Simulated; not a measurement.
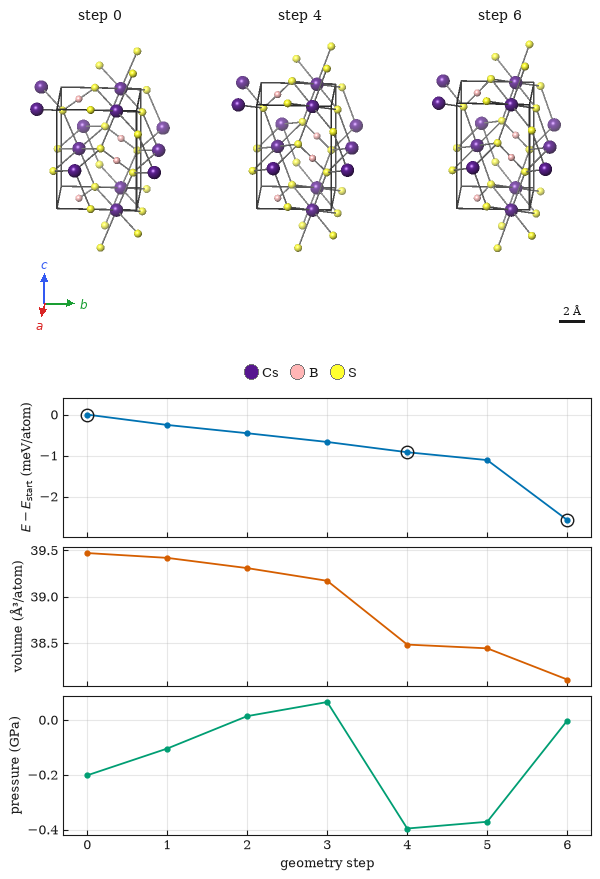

Frames of a relaxation of a crystal of CsBS2 (built on the InHO2-31 type type), marked on the history of the run. The picture is a ball-and-stick view of the cell of the calculation, seen from a free direction.

Computed with an electronic-structure code, DFT, r2SCAN+rVV10, plane waves, PAW.

Input file:
```yaml
crystal:
  lattice:
    - [5.5929792526, 0.0, 0.0]
    - [0.0, 6.5519016389, 0.0]
    - [0.0, 0.0, 8.6169627465]
  atoms:
    - { symbol: Cs, position: [0.0, 0.7491036982, -0.0039183773] }
    - { symbol: Cs, position: [0.5, 0.2508963018, 0.4960816227] }
    - { symbol: B, position: [0.0, 0.7516455627, 0.495352298] }
    - { symbol: B, position: [0.5, 0.2483544373, 0.995352298] }
    - { symbol: S, position: [0.0, 0.5484218134, 0.6136290793] }
    - { symbol: S, position: [0.5, 0.4515781866, 0.1136290793] }
    - { symbol: S, position: [0.0, 0.954721522, 0.3769369999] }
    - { symbol: S, position: [0.5, 0.045278478, 0.8769369999] }
kpoints:
  mp_grid: { grid: [4, 4, 4] }
hamiltonian:
  xc: r2scan
  dispersion: rvv10
scf:
  occupations: { method: fermi_dirac, width: 0.03 }
relax:
  f_tol: 0.01
  cell: {}
  max_steps: 120
```

Command:
```bash
dft run input.yaml --threads 4 --pin off --max-ram 4608MiB --backend cpu --events-out ev --progress --plain --runs-dir out
```

Question: What happens along the run?

Answer: The run was cut off at its time limit before the relaxation converged, so the last structure is only a point on the way. Over 6 geometry steps the energy falls by 2.6 meV per atom. Largest force component: 0.14 eV/Å at the start, 0.0081 eV/Å at the end. Pressure: −0.20 GPa at the start and 0.00 GPa at the end. The largest moves relative to the cell, 0.17 Å, are those of S7 and S8. S7 goes along [0 −1 −1]. By element the largest moves are S 0.17 Å, B 0.01 Å, Cs 0.01 Å. The volume changes by −3.5 %, with a 5.593 → 5.574 Å (−0.3 %), b 6.552 → 5.977 Å (−8.8 %), c 8.617 → 9.150 Å (+6.2 %). Near-neighbour distances that change, for instance: Cs1–S5 3.548 → 3.530 Å, Cs1–S6 3.556 → 3.569 Å, B3–S5 1.677 → 1.671 Å. Among the angles between lasting bonds that change: Cs1–S7–B3 105.2° → 118.8°, Cs2–S6–B4 105.7° → 118.7°, Cs1–S6–B4 105.2° → 95.6°. The space group stays Pmn2_1 (No. 31). The run took 7.7 min on 4 threads of Intel(R) Xeon(R) Processor @ 2.50GHz (Skylake/Cascade Lake), on a shared host, peak memory 1.4 GiB. From step 0 to 4: S atoms move most (0.15 Å), volume −2.5 %, energy −0.9 meV per atom. From step 4 to 6: S atoms move most (0.03 Å), volume −1.0 %, energy −1.7 meV per atom.

```
step  E − E(0), meV/atom  largest force component, eV/Å  pressure, GPa  volume, Å³/atom
   0                0.00                         0.1421          -0.20           39.471
   1               -0.25                         0.0677          -0.10           39.419
   2               -0.45                         0.0134           0.01           39.308
   3               -0.67                         0.0452           0.07           39.171
   4               -0.92                         0.2823          -0.40           38.483
   5               -1.11                         0.2661          -0.37           38.442
   6               -2.57                         0.0081           0.00           38.106
```
